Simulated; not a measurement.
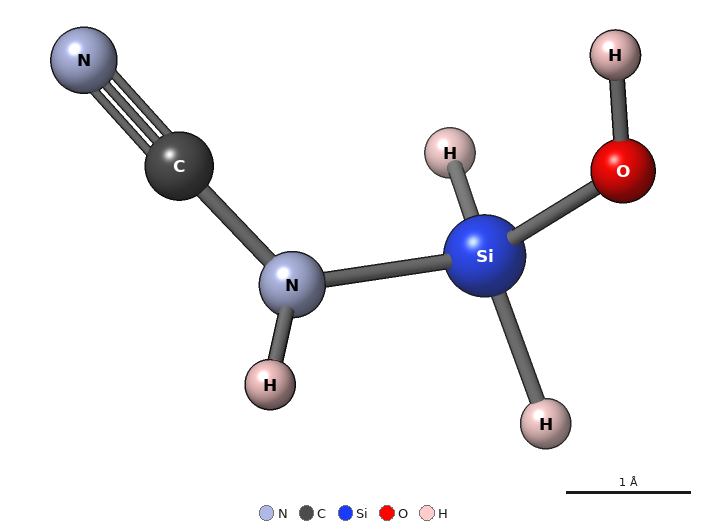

The structure as it stands in the input.

Input:

```yaml
crystal:
  periodic: [false, false, false]
  atoms:
    - {symbol: N, position_ang: [2.574841, -0.466190, 1.136426]}
    - {symbol: C, position_ang: [1.786266, -0.252461, 0.319301]}
    - {symbol: N, position_ang: [0.843425, -0.028149, -0.592673]}
    - {symbol: Si, position_ang: [-0.866450, -0.232464, -0.272711]}
    - {symbol: O, position_ang: [-1.566515, 1.048332, 0.460758]}
    - {symbol: H, position_ang: [1.162524, 0.459126, -1.418020]}
    - {symbol: H, position_ang: [-1.496332, -0.328581, -1.602162]}
    - {symbol: H, position_ang: [-0.953478, -1.450139, 0.560971]}
    - {symbol: H, position_ang: [-1.395783, 1.204225, 1.391108]}
basis:
  gaussian: {orbitals: def2-SVP}
hamiltonian: {xc: {name: PBE}}
md: {timestep: 0.5 fs, n_steps: 50, ensemble: nve, temperature: 1500, initial_velocities: maxwell_boltzmann, seed: 559}
```

It was started with:

```sh
dft run in.yaml --threads 2 --pin off --events-out ev --progress --plain --max-ram 4352MiB
```

What the program printed (its end):

```
mean field -13988.63265880 eV, -514.0727683753 hartree, gradient 1.7e-5 eV, S^2 0.000000; 1 other end points of the search recorded, 0 dependent functions left out
the calculation of the forces begins
reference -13988.63268952 eV, -514.0727695040 hartree; 23, 23 occupied and 71, 71 virtual orbitals, 1073 factors
md step    50: t =    25.00 fs  T =   649.2 K  F+E_penalty+E_count = -13988.63265880 eV  E_kin = 0.587406 eV  conserved = -13988.04525270 eV  (28 SCF iters)
Total energy: -13988.63268952 eV, -514.0727695040 hartree
Atom 0 at     2.670043    -0.267186     1.113713 Å, force    -0.227721    -0.805420     0.410142 eV/Å
Atom 1 at     1.729244    -0.433975     0.419506 Å, force     0.810450     1.321546    -0.461003 eV/Å
Atom 2 at     0.879340    -0.208448    -0.603756 Å, force    -0.782656     1.308053    -0.951373 eV/Å
Atom 3 at    -0.886015    -0.206899    -0.383004 Å, force    -1.642846     1.138823     1.767990 eV/Å
Atom 4 at    -1.574897     1.100615     0.594000 Å, force     1.091097    -0.605296    -5.704542 eV/Å
Atom 5 at     1.124554     0.685068    -1.115258 Å, force     0.362379    -1.000669     0.380712 eV/Å
Atom 6 at    -1.690413     0.026050    -1.697553 Å, force     0.931189    -0.435813     0.707631 eV/Å
Atom 7 at    -0.942197    -1.435906     0.492065 Å, force    -0.454422    -0.140122    -0.431439 eV/Å
Atom 8 at    -1.639385     0.970250     1.486435 Å, force    -0.087470    -0.781102     4.281881 eV/Å
Dipole moment:    -0.552098     0.059681    -0.364380 e Å
```

The run converged.

Cost: the run behind this (9 atoms in its input) took 26 s of wall time on 2 threads of AMD EPYC 9R45. The host was shared, and the program was a development build.
